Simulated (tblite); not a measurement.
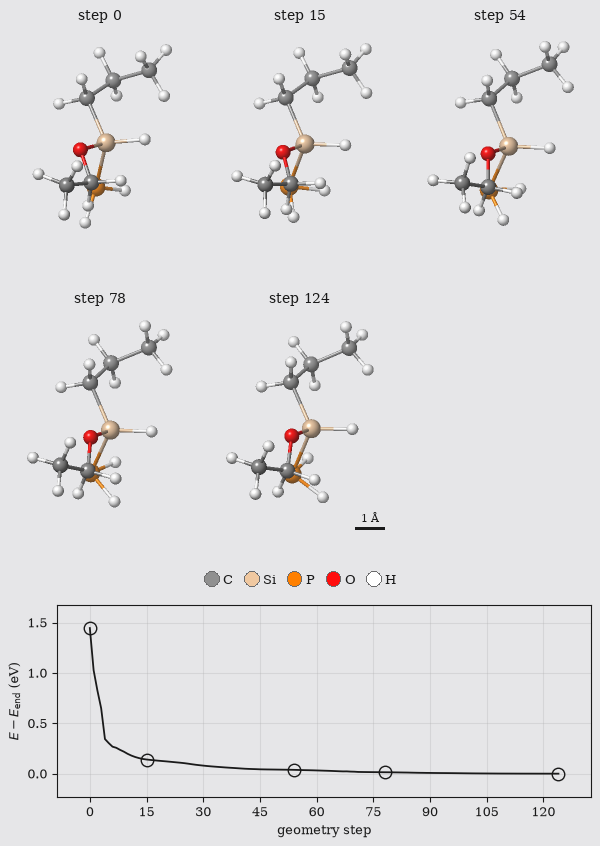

Frames of a relaxation of C5H15OPSi, marked on the history of the run. A ball-and-stick model, seen from a free direction.

Theory: GFN2-xTB geometry optimisation, gas phase (tblite). 

> Describe the path.

Over 124 geometry steps the energy falls by 1.445 eV. The largest move after the best rigid fit is that of an H atom, 1.40 Å. Largest moves by element: H 1.40 Å, O 0.43 Å, C 0.32 Å, P 0.24 Å, Si 0.23 Å. Some distances before and after: O–Si 1.734 → 1.622 Å, H–P 1.450 → 1.385 Å, P–Si 2.194 → 2.255 Å, C–H 1.140 → 1.094 Å. Among the angles between lasting bonds that change: H–P–H 113.8° → 92.4°, Si–P–H 114.0° → 95.6°, Si–P–H 113.1° → 96.0°. Among other motions, groups turn about C–C by about 20°, O–Si by about 20°. From step 0 to 15: an H atom moves most (0.36 Å), energy −1.305 eV. From step 15 to 54: an H atom moves most (0.42 Å), energy −0.103 eV. From step 54 to 78: an H atom moves most (0.49 Å), energy −0.024 eV. From step 78 to 124: H atoms move most (0.32 Å), energy −0.014 eV.

```json
{"step": "0", "E − E(0), eV": "0.0000"}
{"step": "1", "E − E(0), eV": "-0.4182"}
{"step": "2", "E − E(0), eV": "-0.6194"}
{"step": "3", "E − E(0), eV": "-0.7966"}
{"step": "4", "E − E(0), eV": "-1.1017"}
{"step": "5", "E − E(0), eV": "-1.1418"}
{"step": "6", "E − E(0), eV": "-1.1773"}
{"step": "7", "E − E(0), eV": "-1.1886"}
{"step": "8", "E − E(0), eV": "-1.2092"}
{"step": "9", "E − E(0), eV": "-1.2269"}
{"step": "10", "E − E(0), eV": "-1.2484"}
{"step": "16", "E − E(0), eV": "-1.3088"}
{"step": "22", "E − E(0), eV": "-1.3298"}
{"step": "28", "E − E(0), eV": "-1.3568"}
{"step": "34", "E − E(0), eV": "-1.3783"}
{"step": "40", "E − E(0), eV": "-1.3938"}
{"step": "46", "E − E(0), eV": "-1.4028"}
{"step": "52", "E − E(0), eV": "-1.4061"}
{"step": "58", "E − E(0), eV": "-1.4111"}
{"step": "64", "E − E(0), eV": "-1.4182"}
{"step": "70", "E − E(0), eV": "-1.4257"}
{"step": "76", "E − E(0), eV": "-1.4304"}
{"step": "82", "E − E(0), eV": "-1.4331"}
{"step": "88", "E − E(0), eV": "-1.4370"}
{"step": "94", "E − E(0), eV": "-1.4394"}
{"step": "100", "E − E(0), eV": "-1.4419"}
{"step": "106", "E − E(0), eV": "-1.4436"}
{"step": "112", "E − E(0), eV": "-1.4446"}
{"step": "118", "E − E(0), eV": "-1.4451"}
{"step": "124", "E − E(0), eV": "-1.4453"}
```

Timing: the GFN2-xTB geometry optimisation behind this (23 atoms in its input) took 1.3 s of wall time on one thread of Arm Neoverse V1, with a peak memory of 0.18 GiB. The host was shared with other jobs.
